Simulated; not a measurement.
# La on the Ti(0001) surface

La atoms on one face of a Ti(0001) slab of four planes, one for every four atoms of the outermost plane. The atoms were relaxed with PBE. Deeper planes are drawn paler.

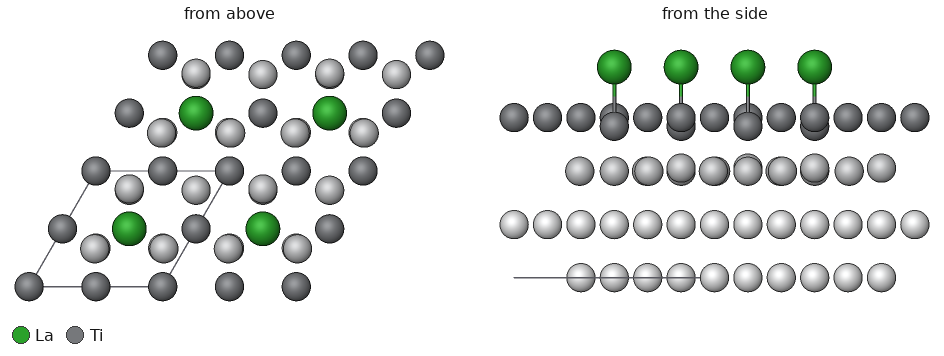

Each La sits on top of one atom, 2.33 Å above the outermost plane of Ti, with La–Ti distances of 2.61 Å. Whether another site would be lower in energy isn't told by this run.

Measured cost: 5.6 min on 4 threads of Arm Neoverse V2, shared host (relaxation of atoms and DOS, PBE, LaTi16, 17 atoms, k-mesh 6×6×1, cutoff 420 eV).
